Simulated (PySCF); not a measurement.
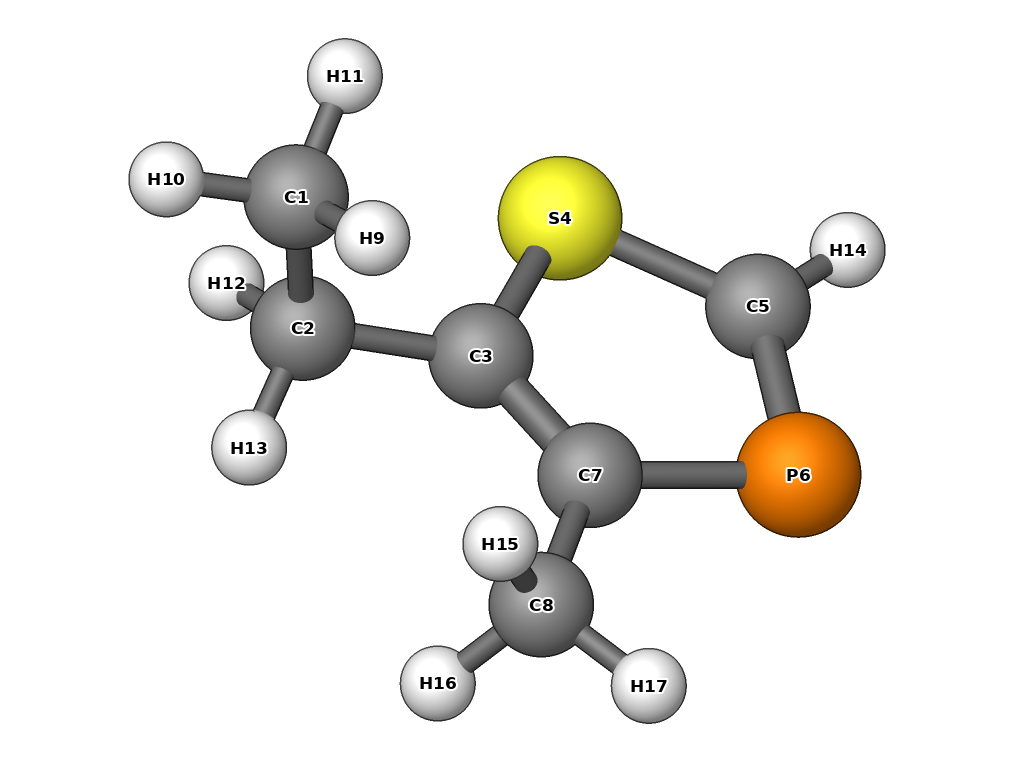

The thickness of each stick grows with its Mayer bond order. The geometry was computed by an optimisation with GFN2-xTB. No frequency run is at hand to confirm it as a minimum. Method: PBE0/pcSseg-1 (PySCF 2.14.0).

Question. Which bond between heavy atoms has the highest Mayer bond order?

Answer. C3–C7, 1.59, at a length of 1.360 Å.

List the Mayer bond orders of C1–C2, C2–C3, C3–S4, C3–C7, S4–C5, C5–P6, P6–C7, C7–C8 (bonds between heavy atoms, one of each equivalent set).

```
 bond  Mayer order  length (Å)
C1–C2         1.04       1.530
C2–C3         1.05       1.496
C3–S4         1.17       1.731
C3–C7         1.59       1.360
S4–C5         1.17       1.712
C5–P6         1.47       1.701
P6–C7         1.14       1.781
C7–C8         1.08       1.501
```

The geometry is semi-empirical. Around P such bond lengths and angles can be off by a tenth of an ångström or more and by several degrees, and values that hang on the shape move with them.

Timing: the PBE0/pcSseg-1 NMR shielding run behind this (17 atoms in its input) took 1.9 min of wall time on one thread (processor not recorded).
